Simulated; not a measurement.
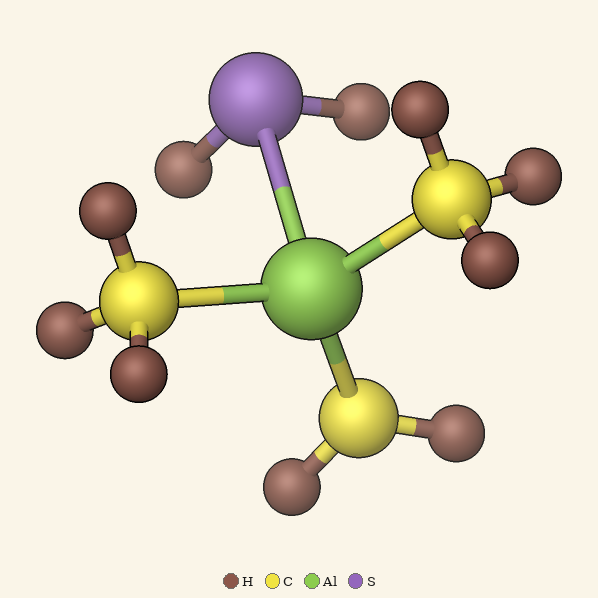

The species is neutral and a spin doublet.

Identify the structure.

Formula C₃H₁₀AlS. This geometry has Cs symmetry. It is an open-shell species. Coordination: 1 C trigonal planar; 1 Al tetrahedral; 2 C tetrahedral; 1 S trigonal pyramidal.

The parts below concern this one geometry. Atoms keep their numbers from picture to picture. The geometry was computed by an optimisation with PBE0-D4/def2-TZVP.

**Shape**

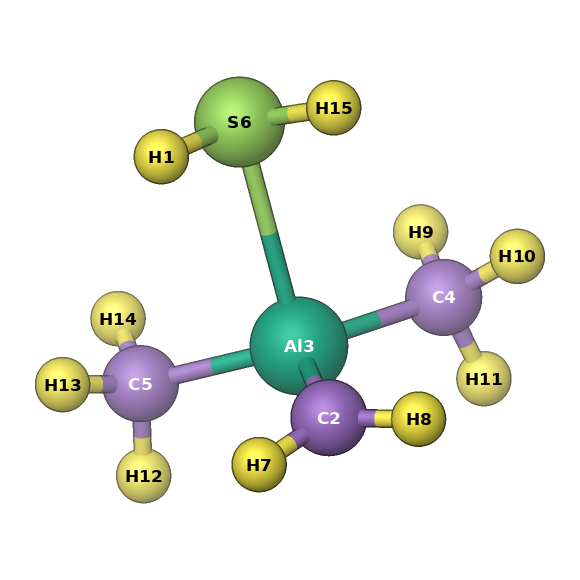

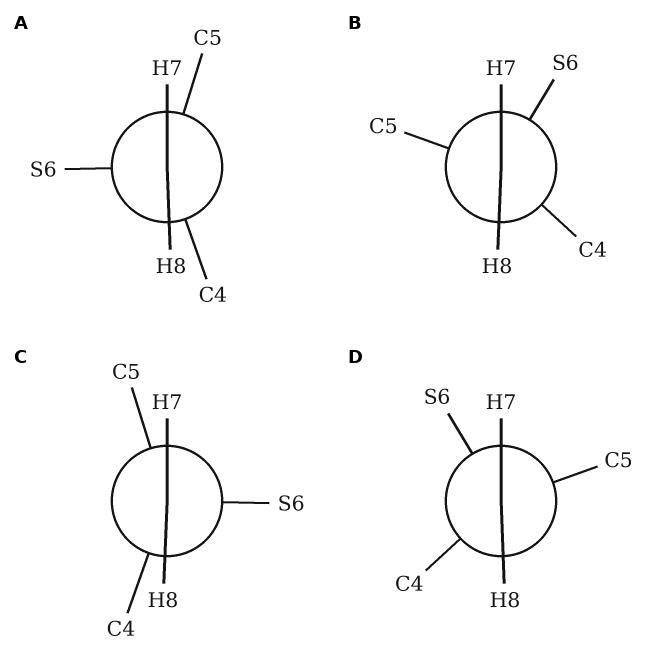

Distant atoms are faded towards the background colour. Bonds that would overlap in a projection are set slightly apart.

**Which Newman projection shows the view along C2–Al3, with C2 in front?**

C. The torsion angle H7–C2–Al3–S6 is 91°, about perpendicular.

**Vibrations**

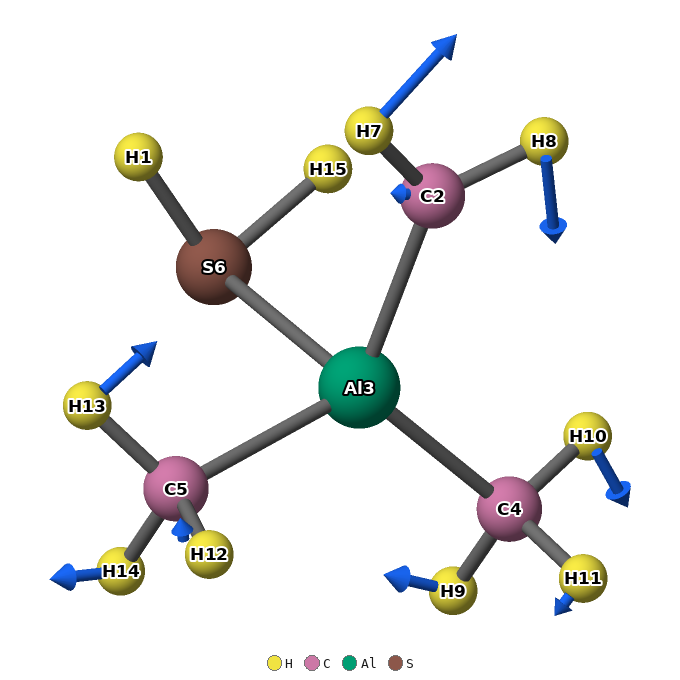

The arrows show one normal mode. Harmonic vibrations computed with UKS PBE0-D4/def2-TZVP at a stationary point of the same level.

**What kind of motion is it?**

Mostly Al–C–H bending.

**Estimate its harmonic wavenumber.**

549 cm⁻¹; it is mode 14 of 39 counted from the lowest.

**Charges**

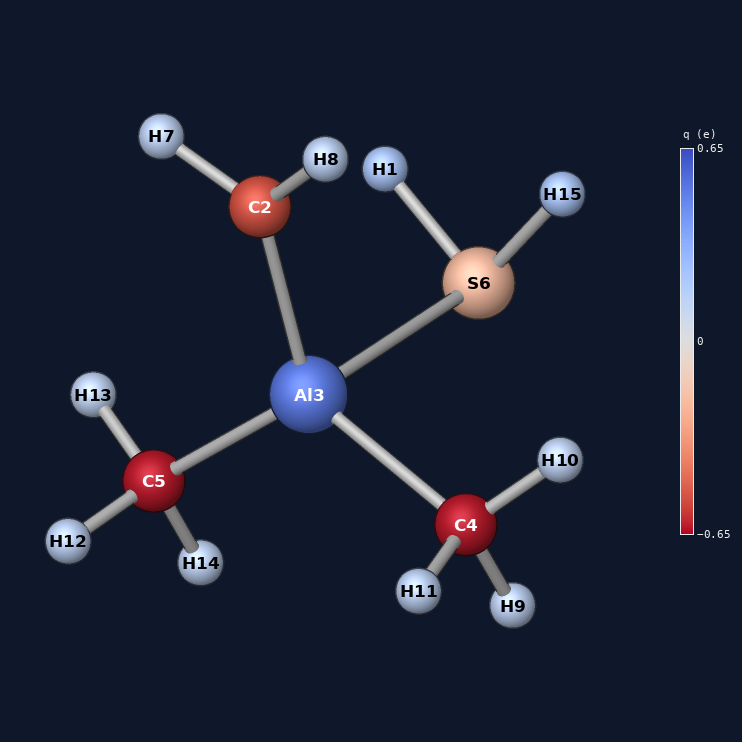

Atoms are coloured by their Mulliken charges. Method: UKS PBE0-D4/def2-TZVP.

**Which atom carries the highest charge (most positive or least negative)?**

Al3 (0.50 e).

**And the lowest?**

C4, C5 (−0.62 e).

Give the Mulliken charges atom by atom.

```csv
atom,value (e)
H1,0.20
C2,−0.51
Al3,0.50
C4,−0.62
C5,−0.62
S6,−0.20
H7,0.14
H8,0.14
H9,0.13
H10,0.12
H11,0.13
H12,0.13
H13,0.12
H14,0.13
H15,0.20
```

**Thermal motion**

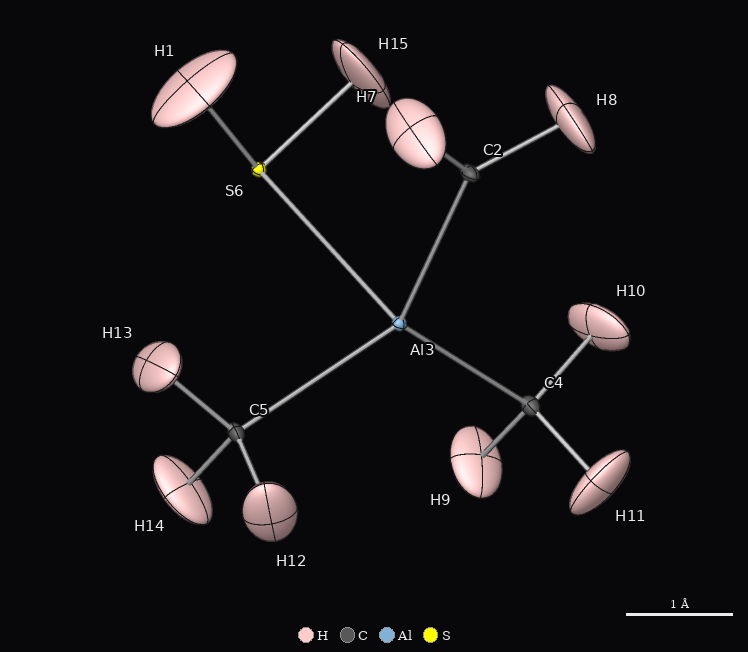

Displacement ellipsoids at the 50 % level, from the internal vibrations of the free molecule (harmonic, no overall translation or rotation; no half-axis is drawn under 0.075 Å). Vibrations computed with UKS PBE0-D4/def2-TZVP. Temperature: 0 K (zero-point motion alone).

**Which atom moves most?**

H1, H15, with U_eq = 0.0531 Å².

**Does H15 move more along its bond or across it?**

Across it: the root-mean-square amplitude is 0.085 Å along the bond and up to 0.325 Å across, since bending and torsion are softer than stretching.

Give the displacement parameters, one line for each set of equivalent atoms.

```tsv
atom	U_eq (Å²)	rms amplitudes (Å)
H1, H15	0.0531	0.084, 0.216, 0.325
C2	0.0039	0.047, 0.057, 0.078
Al3	0.0016	0.037, 0.037, 0.044
C4, C5	0.0037	0.047, 0.055, 0.077
S6	0.0015	0.033, 0.036, 0.047
H7, H8	0.0386	0.088, 0.168, 0.283
H9, H14	0.0345	0.087, 0.170, 0.259
H10, H13	0.0345	0.088, 0.170, 0.258
H11, H12	0.0351	0.102, 0.169, 0.258
```

Mulliken values depend strongly on the basis set and can even reverse the polarity of a bond.

Wall times with 15 atoms in the input: PBE0-D4/def2-TZVP, 79 s; PBE0-D4/def2-TZVP vibrational analysis, 2.2 min. They ran on one NVIDIA H100 GPU, with 5 threads of AMD EPYC 7R13. Launch command: `dft run in.yaml --threads 5 --pin off --events-out ev --progress --plain --max-ram 66560MiB --backend cuda --devices 0, --max-vram 37GiB`. The times give a sense of scale, and aren't a controlled comparison. The hosts and some GPUs were shared, so the times are rough. The program was a development build.
